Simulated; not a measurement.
A series of calculations on CH6BFS

Part 1: Relaxation

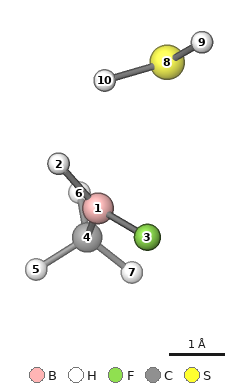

CH₆BFS, before the relaxation. Style: ball-and-stick. Shown from a free direction.

The run was meant to prepare an end point of a later path (reaction) calculation, from a guessed geometry; whether the relaxed structure still is that end point isn't judged here.

Theory: RKS PBE-D4/6-31G* in the program.

Input
```yaml
crystal:
  periodic: [false, false, false]
  atoms:
    - { symbol: B, position_ang: [-0.069082, -0.288715, 0.014324] }
    - { symbol: H, position_ang: [-0.114259, -0.516188, 1.194338] }
    - { symbol: F, position_ang: [1.149985, -0.375314, -0.536871] }
    - { symbol: C, position_ang: [-1.353363, -0.067804, -0.851896] }
    - { symbol: H, position_ang: [-1.915074, -1.022316, -0.907433] }
    - { symbol: H, position_ang: [-2.045461, 0.65118, -0.378403] }
    - { symbol: H, position_ang: [-1.143313, 0.264027, -1.882117] }
    - { symbol: S, position_ang: [-0.091217, 2.527189, 1.293014] }
    - { symbol: H, position_ang: [1.198719, 2.647911, 1.706191] }
    - { symbol: H, position_ang: [-0.188735, 1.24523, 1.806252] }
basis:
  gaussian: { orbitals: "6-31G*" }
hamiltonian:
  xc: pbe
  dispersion: d4
relax:
  f_tol: 0.03
  max_steps: 50
output:
  orbitals: {}
```

Run as
```bash
dft run input.yaml --threads 1 --pin off --max-ram 2048MiB --backend cpu --events-out ev --progress --plain --runs-dir out
```

Q: Where does the relaxation end?

A: The energy falls by 2.44 kcal/mol in 13 accepted moves (15 points after the start). Largest force component: 0.6 eV/Å at the start, 0.028 eV/Å at the end. The line search rejected the trial steps at points 7, 10 of the run, counted from 0. H10 moves most after the best rigid fit: 1.00 Å. By element the largest moves are H 1.00 Å, F 0.27 Å, S 0.13 Å, B 0.11 Å, C 0.06 Å. Near-neighbour distances that change, for instance: S8–H10 1.384 → 1.358 Å, B1–F3 1.341 → 1.352 Å, B1–H2 1.203 → 1.213 Å, B1–C4 1.565 → 1.570 Å.

The structure at the end:

```xyz
10

B    -0.1563   -0.2820    0.0768
H    -0.2712   -0.7280    1.1992
F     1.1116   -0.1662   -0.3772
C    -1.3662   -0.0883   -0.9053
H    -1.6635   -1.0834   -1.2955
H    -2.2533    0.3203   -0.3942
H    -1.1245    0.5459   -1.7747
S    -0.0708    2.4025    1.2717
H     1.2671    2.2289    1.1170
H    -0.0447    1.9156    2.5396
```

After the run, drawn alike:

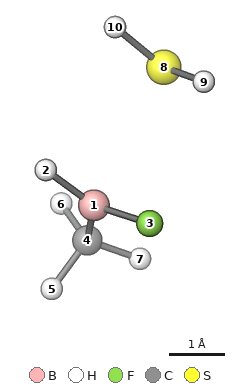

Part 2: Relaxation

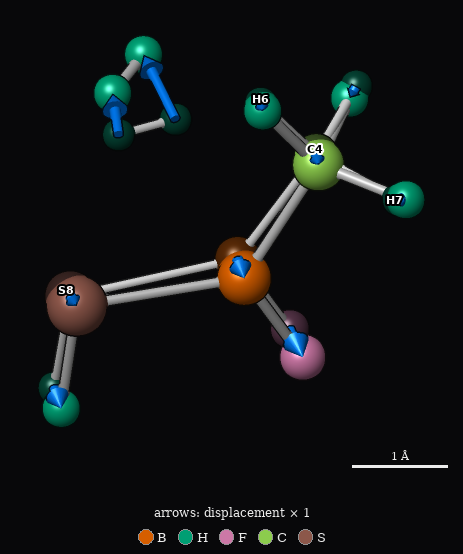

A relaxation of CH6BFS. The starting structure is drawn faded, the final one solid; blue arrows show the displacements, at their true length. The two geometries are superimposed by the best rigid fit.

The picture is a ball-and-stick view, seen from a free direction.

The run was meant to prepare an end point of a later path (reaction) calculation, from a guessed geometry; whether the relaxed structure still is that end point isn't judged here.

These are results of an electronic-structure code, RKS PBE-D4/6-31G*, not measurements.

Input
```yaml
crystal:
  periodic: [false, false, false]
  atoms:
    - { symbol: B, position_ang: [-0.032383, 0.701015, -0.167077] }
    - { symbol: H, position_ang: [-0.268542, -0.527094, 1.882106] }
    - { symbol: F, position_ang: [1.138144, 0.05553, -0.274627] }
    - { symbol: C, position_ang: [-1.343554, 0.122537, -0.800541] }
    - { symbol: H, position_ang: [-1.536129, -0.898314, -0.425877] }
    - { symbol: H, position_ang: [-2.236476, 0.737214, -0.608928] }
    - { symbol: H, position_ang: [-1.22049, 0.02732, -1.896025] }
    - { symbol: S, position_ang: [-0.025553, 2.361425, 0.689331] }
    - { symbol: H, position_ang: [1.297916, 2.325593, 1.002877] }
    - { symbol: H, position_ang: [-0.344734, 0.159975, 2.056162] }
basis:
  gaussian: { orbitals: "6-31G*" }
hamiltonian:
  xc: pbe
  dispersion: d4
relax:
  f_tol: 0.03
  max_steps: 50
```

Command:
```bash
dft run input.yaml --threads 1 --pin off --max-ram 2048MiB --backend cpu --events-out ev --progress --plain --runs-dir out
```

Q: What happened in the run?

A: H2 moves most after the best rigid fit: 0.96 Å. Largest moves by element: H 0.96 Å, F 0.45 Å, B 0.28 Å, S 0.14 Å, C 0.13 Å. Some distances before and after: B1–S8 1.868 → 1.826 Å, H2–H10 0.713 → 0.751 Å. The energy falls by 5.25 kcal/mol in 14 accepted moves (18 points after the start). Largest force component: 1.7 eV/Å at the start, 0.014 eV/Å at the end. The line search rejected the trial steps at points 5, 10, 11, 13 of the run, counted from 0. The forces were under the threshold at step 6 (counted from 0), but the run went on from there.

Limits of the set-up: the start holds two separate molecules, 2.3 Å apart at their closest, whose relative position is a soft coordinate.

Part 3: Path

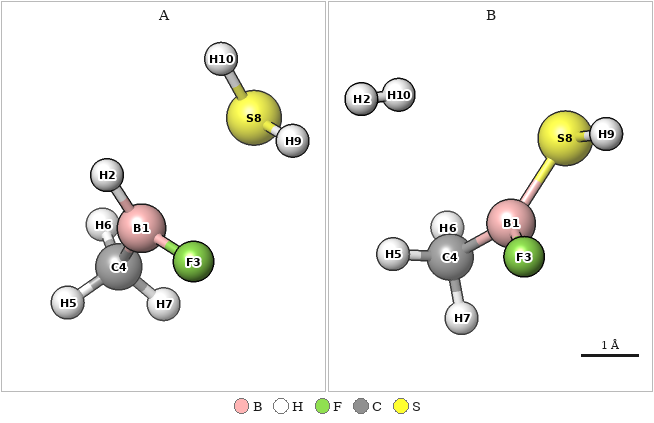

The two relaxed end points of a path for CH₆BFS, made up at the start of CH4BF and H₂S. The picture is a ball-and-stick view, seen from a free direction.

Theory: RKS PBE-D4/6-31G* in the program.

Set-up: 9 movable images; climbing image; force threshold 0.03 eV/Å; iteration limit 60.

Start:
```xyz
10

B    -0.1525   -0.2806    0.0774
H    -0.2702   -0.7280    1.1990
F     1.1168   -0.1589   -0.3711
C    -1.3591   -0.0915   -0.9096
H    -1.6504   -1.0875   -1.3018
H    -2.2502    0.3128   -0.4019
H    -1.1166    0.5446   -1.7775
S    -0.0839    2.4032    1.2749
H     1.2554    2.2357    1.1256
H    -0.0610    1.9154    2.5424
```

End:
```xyz
10

B     0.0453    0.8271   -0.3970
H    -0.5805   -0.8568    2.7578
F     1.2285    0.2263   -0.6154
C    -1.2857    0.1741   -0.9092
H    -1.4377   -0.8000   -0.4073
H    -2.1825    0.7895   -0.7351
H    -1.2153   -0.0428   -1.9908
S     0.0278    2.4085    0.5151
H     1.3698    2.4876    0.7280
H    -0.5417   -0.1483    2.5112
```

### Predict the minimum-energy path and its barrier.

The energy climbs by 16.5 kcal/mol to image 5 and then falls by 31.9 kcal/mol, so the end point sits at −15.4 kcal/mol. Breaking: B1–H2 (1.21 → 1.33 at the top → 3.63 Å), S8–H10 (1.36 → 1.65 at the top → 3.29 Å). Forming: B1–S8 (2.94 → 2.12 at the top → 1.83 Å), H2–H10 (2.97 → 1.08 at the top → 0.75 Å). The band converged in 22 iterations, with a climbing image at the top. At the top, the vibrational analysis gives one imaginary mode (800i cm⁻¹), as a transition state must have.

Energies of the converged images:

| image | path (Å) | E (kcal/mol) |
| --- | --- | --- |
| 0 | 0.00 | 0.0 |
| 1 | 0.42 | 0.2 |
| 2 | 0.83 | 1.1 |
| 3 | 1.25 | 3.5 |
| 4 | 1.67 | 9.7 |
| 5 | 2.08 | 16.5 |
| 6 | 2.69 | 1.8 |
| 7 | 3.30 | -10.6 |
| 8 | 3.90 | -14.4 |
| 9 | 4.51 | -15.2 |
| 10 | 5.12 | -15.4 |

The geometry at the top of the path:

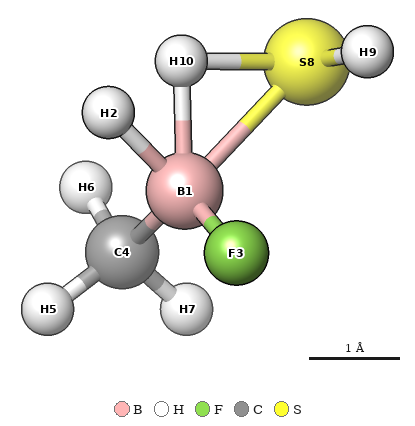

Limits of the set-up: the start holds two separate molecules, 2.8 Å apart at their closest, whose relative position is a soft coordinate.

The run took 6.1 min on 1 thread of Intel(R) Xeon(R) Platinum 8124M CPU @ 3.00GHz (Skylake/Cascade Lake), on a shared host, peak memory 0.14 GiB.
